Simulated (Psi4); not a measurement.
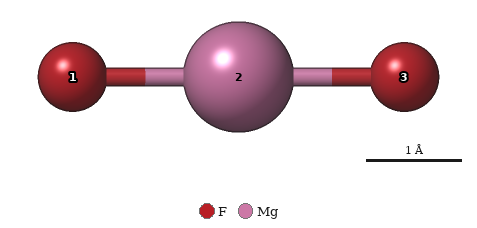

The structure as given in the input (ball-and-stick view, seen on its broad side; atoms are numbered from 1 in the order of the input). Sticks mark near contacts.

**Single-point calculation, with input and output: MgF$_{2}$ (charge +1) (part 1 of 2)**

- system: MgF$_{2}$, charge +1, multiplicity 2
- method: CCSD/cc-pVTZ, UHF (Psi4 1.11)

The geometry is that of the parent species in another charge or spin state. The geometry comes from this level: PBE0-D4/def2-TZVP.

### Input file (f2mg_ase.py)
```python
import numpy as np
from ase.calculators.psi4 import Psi4
from ase import Atoms

a = Atoms(['F', 'Mg', 'F'], positions=[
    [-1.414800, 0.734800, -0.700800],
    [-0.003600, -0.021600, -0.004400],
    [1.407500, -0.778000, 0.691900],
])
calc = Psi4(atoms=a, method='ccsd', basis='cc-pVTZ', memory='1600MB', num_threads=1, charge=1, multiplicity=2, label='psi4-calc', reference='uhf')
calc.psi4.set_options({'puream': True, 'e_convergence': 1e-09, 'd_convergence': 1e-08, 'scf_type': 'pk', 'num_frozen_docc': 3, 'maxiter': 100})
a.calc = calc

print(f'energy: {a.get_potential_energy():.6f} eV')
```

Machine: 1 thread of AMD EPYC (Zen 5), 24 GiB of memory available, shared host.

Command:
```bash
python f2mg_ase.py
```

### Output
```
=> Loading Basis Set <=

    Name: CC-PVTZ
    Role: ORBITAL
    Keyword: BASIS

         ---------------------------------------------------------
                                   SCF
                              UHF Reference
                        1 Threads,   1525 MiB Core
         ---------------------------------------------------------

  ==> Geometry <==

    Molecular point group: c1
    Full point group: C1

    Geometry (in Angstrom), charge = 1, multiplicity = 2:

       Center              X                  Y                   Z               Mass
    ------------   -----------------  -----------------  -----------------  -----------------
         F           -1.411169348440     0.756400000000    -0.696369348440    18.998403162730
         MG           0.000030651560     0.000000000000     0.000030651560    23.985041697000
         F            1.411130651560    -0.756400000000     0.696330651560    18.998403162730

  Running in c1 symmetry.

  Rotational constants: A = 844593382.16356  B =      0.14554  C =      0.14554 [cm^-1]
  Rotational constants: A = 25320272604934.83984  B =   4363.14629  C =   4363.14629 [MHz]
  Nuclear repulsion =   77.741575511207913

  Charge       = 1
  Multiplicity = 2
  Electrons    = 29
  Nalpha       = 15
  Nbeta        = 14

  ==> Algorithm <==

  SCF Algorithm Type is PK.
  DIIS enabled.
  MOM disabled.
  Fractional occupation disabled.
  Guess Type is SAD.
  Energy threshold   = 1.00e-09
  Density threshold  = 1.00e-08
  Integral threshold = 1.00e-12

  ==> Primary Basis <==

  Basis Set: CC-PVTZ
    Blend: CC-PVTZ
    Number of shells: 32
    Number of basis functions: 94
    Number of Cartesian functions: 109
    Spherical Harmonics?: true
    Max angular momentum: 3

  ==> Integral Setup <==

  Using in-core PK algorithm.
   Calculation information:
      Number of atoms:                   3
      Number of AO shells:              32
      Number of primitives:            124
      Number of atomic orbitals:       109
      Number of basis functions:        94

      Integral cutoff                 1.00e-12
      Number of threads:                 1

  Performing in-core PK
  Using 19940690 doubles for integral storage.
  We computed 118467 shell quartets total.
  Whereas there are 139656 unique shell quartets.

  ==> DiskJK: Disk-Based J/K Matrices <==

    J tasked:                  Yes
    K tasked:                  Yes
    wK tasked:                  No
    Memory [MiB]:             1144
    Schwarz Cutoff:          1E-12

  Minimum eigenvalue in the overlap matrix is 8.9824133720E-04.
  Reciprocal condition number of the overlap matrix is 2.2936358184E-04.
    Using symmetric orthogonalization.

  ==> Pre-Iterations <==

  SCF Guess: Superposition of Atomic Densities via on-the-fly atomic UHF (no occupation information).

   -------------------------
    Irrep   Nso     Nmo
   -------------------------
     A         94      94
   -------------------------
    Total      94      94
   -------------------------

  ==> Iterations <==

                        Total Energy        Delta E     RMS |[F,P]|

   @UHF iter SAD:  -397.31340954870490   -3.97313e+02   0.00000e+00
   @UHF iter   1:  -398.16399866732678   -8.50589e-01   3.22483e-03 DIIS/ADIIS
   @UHF iter   2:  -398.19891073732674   -3.49121e-02   1.99474e-03 DIIS/ADIIS
   @UHF iter   3:  -398.20835759656870   -9.44686e-03   4.20034e-04 DIIS/ADIIS
   @UHF iter   4:  -398.21065553540285   -2.29794e-03   1.61744e-04 DIIS/ADIIS
   @UHF iter   5:  -398.21139195937980   -7.36424e-04   2.64605e-04 DIIS/ADIIS
   @UHF iter   6:  -398.21165197786013   -2.60018e-04   2.52745e-04 DIIS/ADIIS
   @UHF iter   7:  -398.21115204532140    4.99933e-04   1.25204e-04 DIIS/ADIIS
   @UHF iter   8:  -398.21100480309133    1.47242e-04   1.78576e-05 DIIS
   @UHF iter   9:  -398.21100492828333   -1.25192e-07   4.72905e-06 DIIS
   @UHF iter  10:  -398.21100521372711   -2.85444e-07   8.51770e-07 DIIS
   @UHF iter  11:  -398.21100521994993   -6.22282e-09   1.88893e-07 DIIS
   @UHF iter  12:  -398.21100522016695   -2.17028e-10   3.87980e-08 DIIS
   @UHF iter  13:  -398.21100522017366   -6.70752e-12   6.68449e-09 DIIS
  Energy and wave function converged.

  ==> Post-Iterations <==

   @Spin Contamination Metric:   7.704939195E-02
   @S^2 Expected:                7.500000000E-01
   @S^2 Observed:                8.270493920E-01
   @S   Expected:                5.000000000E-01
   @S   Observed:                5.000000000E-01

    Orbital Energies [Eh]
    ---------------------

    Alpha Occupied:

       1A    -49.347669     2A    -26.611830     3A    -26.611751
       4A     -4.088813     5A     -2.613946     6A     -2.610358
       7A     -2.609733     8A     -1.885874     9A     -1.879963
      10A     -1.014254    11A     -1.014109    12A     -0.980893
      13A     -0.966046    14A     -0.948667    15A     -0.948260

    Alpha Virtual:

      16A     -0.195626    17A     -0.125622    18A     -0.123215
      19A     -0.063147    20A     -0.005710    21A      0.002248
      22A      0.003298    23A      0.080365    24A      0.080371
      25A      0.121542    26A      0.169953    27A      0.178349
      28A      0.299577    29A      0.442566    30A      0.443227
      31A      0.526747    32A      0.629632    33A      0.629639
      34A      0.643605    35A      0.643606    36A      0.662846
      37A      0.667512    38A      0.692116    39A      0.692121
      40A      0.695579    41A      0.696849    42A      0.767361
      43A      0.793343    44A      0.890553    45A      0.915924
      46A      0.924956    47A      0.939769    48A      0.963900
      49A      1.004669    50A      1.374623    51A      1.671480
      52A      1.964948    53A      1.979520    54A      1.988152
      55A      2.090647    56A      2.091002    57A      2.227292
      58A      2.257111    59A      2.574280    60A      2.603038
      61A      2.720591    62A      2.900535    63A      4.810856
      64A      4.861546    65A      4.912368    66A      4.962747
      67A      4.998283    68A      5.188686    69A      7.065490
      70A      7.066666    71A      7.067758    72A      7.070000
      73A      7.071541    74A      7.078531    75A      7.078818
      76A      7.093367    77A      7.099261    78A      7.104838
      79A      7.121973    80A      7.126376    81A      7.126771
      82A      7.140243    83A      8.529976    84A      8.530967
      85A      8.585230    86A      8.586972    87A      8.680211
      88A      8.726935    89A      8.846581    90A      8.904666
      91A      8.950632    92A      8.977297    93A     11.284148
      94A     12.034665

    Beta Occupied:

       1A    -49.348490     2A    -26.580007     3A    -26.579933
       4A     -4.090283     5A     -2.614970     6A     -2.612865
       7A     -2.611038     8A     -1.770490     9A     -1.762789
      10A     -0.949081    11A     -0.932485    12A     -0.915641
      13A     -0.914891    14A     -0.590925

    Beta Virtual:

      15A     -0.425935    16A     -0.200327    17A     -0.123410
      18A     -0.108925    19A     -0.062728    20A     -0.006182
      21A      0.002385    22A      0.004292    23A      0.075572
      24A      0.075642    25A      0.122947    26A      0.179724
      27A      0.204199    28A      0.304112    29A      0.437661
      30A      0.441677    31A      0.529797    32A      0.628653
      33A      0.628710    34A      0.640914    35A      0.640915
      36A      0.664782    37A      0.664951    38A      0.689797
      39A      0.689834    40A      0.699996    41A      0.702159
      42A      0.802742    43A      0.855940    44A      0.892704
      45A      0.923508    46A      0.925536    47A      0.972462
      48A      1.014005    49A      1.016483    50A      1.381499
      51A      1.692659    52A      1.995086    53A      2.030449
      54A      2.030972    55A      2.141092    56A      2.141242
      57A      2.262094    58A      2.277696    59A      2.608641
      60A      2.621507    61A      2.743790    62A      2.923055
      63A      4.879658    64A      4.922906    65A      4.980635
      66A      5.016313    67A      5.022087    68A      5.206373
      69A      7.107190    70A      7.108447    71A      7.113594
      72A      7.113669    73A      7.115223    74A      7.115679
      75A      7.121902    76A      7.123993    77A      7.128983
      78A      7.129651    79A      7.131460    80A      7.132530
      81A      7.137820    82A      7.145719    83A      8.605565
      84A      8.605603    85A      8.660788    86A      8.660798
      87A      8.742475    88A      8.752951    89A      8.873025
      90A      8.965711    91A      8.974697    92A      9.004859
      93A     11.318883    94A     12.067154

    Final Occupation by Irrep:
              A
    DOCC [    14 ]
    SOCC [     1 ]
    NA   [    15 ]
    NB   [    14 ]

  @UHF Final Energy:  -398.21100522017366

   => Energetics <=

    Nuclear Repulsion Energy =             77.7415755112079125
    One-Electron Energy =                -705.4991080570059694
    Two-Electron Energy =                 229.5465273256244245
    Total Energy =                       -398.2110052201736607

  UHF NO Occupations:
  HONO-2 :   13  A 1.9994140
  HONO-1 :   14  A 1.9627391
  HONO-0 :   15  A 1.0000000
  LUNO+0 :   16  A 0.0372609
  LUNO+1 :   17  A 0.0005860
  LUNO+2 :   18  A 0.0005282
  LUNO+3 :   19  A 0.0002605

Computation Completed

Properties will be evaluated at   0.000000,   0.000000,   0.000000 [a0]

Properties computed using the SCF density matrix

 Multipole Moments:

 ------------------------------------------------------------------------------------
     Multipole            Electronic (a.u.)      Nuclear  (a.u.)        Total (a.u.)
 ------------------------------------------------------------------------------------

 L = 1.  Multiply by 2.5417464519 to convert [e a0] to [Debye]
 Dipole X            :          0.0004095            0.0000369            0.0004464
 Dipole Y            :         -0.0001725            0.0000000           -0.0001725
 Dipole Z            :          0.0002467            0.0000369            0.0002836
 Magnitude           :                                                    0.0005563

 ------------------------------------------------------------------------------------

	total time  =          3 seconds =       0.05 minutes
 MINTS: Wrapper to libmints.

   Calculation information:
      Number of threads:                 1
      Number of atoms:                   3
      Number of AO shells:              32
      Number of SO shells:              32
      Number of primitives:            124
      Number of atomic orbitals:       109
      Number of basis functions:        94

      Number of irreps:                  1
      Integral cutoff                 1.00e-12
      Number of functions per irrep: [  94 ]

 OEINTS: Overlap, kinetic, potential, dipole, and quadrupole integrals
         stored in file 35.

      Computing two-electron integrals...done
      Computed 7435493 non-zero two-electron integrals.
        Stored in file 33.
```

The Psi4 run behind this (3 atoms in its input) took 59 s of wall time on one thread of AMD EPYC 9B45 (Zen 5). The machine was shared with other jobs, which can slow a run.
